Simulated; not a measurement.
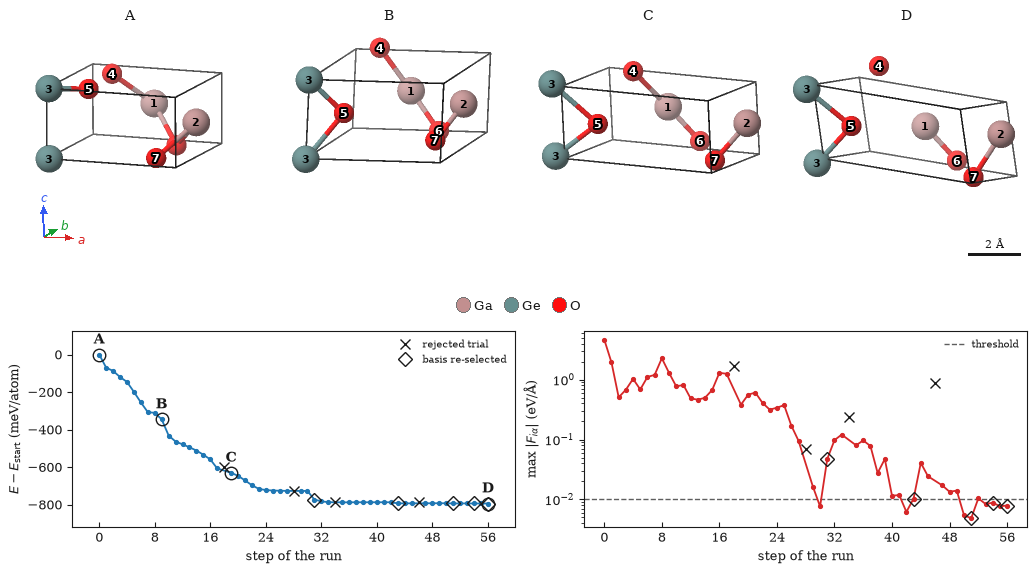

Frames of a relaxation of a crystal of Ga₂GeO₄ (built on the K2PdCl4-123 type type), marked on the history of the run. The picture is a ball-and-stick view of the cell of the calculation, seen slightly off an axis.

Case: shaken.

Method: DFT, PBEsol, plane waves, PAW. (plane-wave cutoff 420 eV; k-point mesh 4 × 4 × 6; occupations fermi dirac; smearing width 0.05 eV; no spin polarisation; cell and atoms relaxed; force threshold 0.01 eV/Å; at most 120 steps)

Question: What happens along the run?

Answer: Over 47 accepted moves (56 points after the start) the energy falls by 794 meV per atom. Largest force component: 4.6 eV/Å at the start, 0.0079 eV/Å at the end. Pressure: 6.16 GPa at the start and −0.01 GPa at the end. The line search rejected the trial steps at points 18, 28, 34, 46 of the run, counted from 0. At 5 points the geometry stayed and the basis and grid were re-selected for the new cell (energy shift of 46.3 meV per atom at most each time). The atom that moves furthest relative to the cell is O6 (1.51 Å along [−2 3 1]). By element the largest moves are O 1.51 Å, Ga 0.85 Å, Ge 0.43 Å. Cell: a 5.311 → 6.117 Å (+15.2 %), b 5.296 → 5.532 Å (+4.5 %), c 2.777 → 3.011 Å (+8.4 %), α 90.7° → 105.1°, β 90.0° → 100.5°, γ 90.4° → 91.2°. Volume +23.5 %. Near-neighbour distances that change, for instance: Ga2–O6 2.277 → 4.590 Å, Ga1–O7 2.394 → 4.349 Å, Ga2–O6 (another image) 2.432 → 4.328 Å, Ge3–O4 1.827 → 3.248 Å. New near contacts form, among them: Ge3–O5 (3.11 → 1.99 Å). Near contacts open, among them: Ga1–O4 (2.23 → 3.53 Å), Ga2–O6 (2.28 → 4.59 Å), Ge3–O4 (1.83 → 3.25 Å). Among the angles between lasting bonds that change: O5–Ga1–O6 176.8° → 111.6°, Ga1–O6–Ge3 94.2° → 147.2°, Ga1–O4–Ga2 176.3° → 125.4°. The space group stays P1 (No. 1). Cost: 4.2 min on 4 threads of Arm Neoverse V2, on a shared host, peak memory 0.5 GiB. Energy changes below include the shifts from bases selected anew. From step 0 to 9: O5 moves most (1.41 Å), volume +18.5 %, energy −345 meV per atom. From step 9 to 19: O4 moves most (0.80 Å), volume −4.5 %, energy −285 meV per atom. From step 19 to 56: O4 moves most (0.59 Å), volume +9.1 %, energy −164 meV per atom.

```tsv
step	E − E(0), meV/atom	largest force component, eV/Å	pressure, GPa	volume, Å³/atom	note
0	0.00	4.6424	6.16	11.159	
1	-69.78	1.9338	2.27	11.347	
2	-87.33	0.5064	0.42	11.564	
3	-119.72	0.6784	-1.05	11.735	
4	-145.85	1.0291	-1.88	11.900	
5	-198.94	0.6846	-2.17	12.017	
6	-255.19	1.1077	-1.97	12.149	
7	-306.93	1.1998	-1.57	12.358	
8	-310.52	2.2718	7.14	12.364	
9	-345.45	1.2985	-2.91	13.225	
10	-431.56	0.7716	0.13	12.913	
12	-478.44	0.4867	-2.55	12.663	
15	-533.76	0.6731	0.83	11.723	
17	-606.90	1.2521	2.31	12.294	
20	-646.35	0.5597	0.36	12.794	
22	-696.52	0.4082	-0.20	13.287	
25	-724.76	0.3751	0.65	12.668	
27	-726.56	0.0954	0.14	12.624	
29	-726.73	0.0164	0.01	12.613	
32	-782.00	0.0976	1.42	12.860	
34	-785.70	0.2423	-0.65	13.239	rejected
37	-787.33	0.0779	0.02	13.349	
39	-787.30	0.0472	0.04	13.372	
41	-787.23	0.0118	-0.03	13.388	
44	-793.05	0.0408	0.11	13.433	
46	-786.98	0.8815	0.19	13.561	rejected
49	-792.46	0.0140	0.01	13.639	
51	-793.69	0.0048	0.03	13.637	same geometry, new basis
54	-793.79	0.0088	0.02	13.738	same geometry, new basis
56	-793.81	0.0079	-0.01	13.784	same geometry, new basis
```
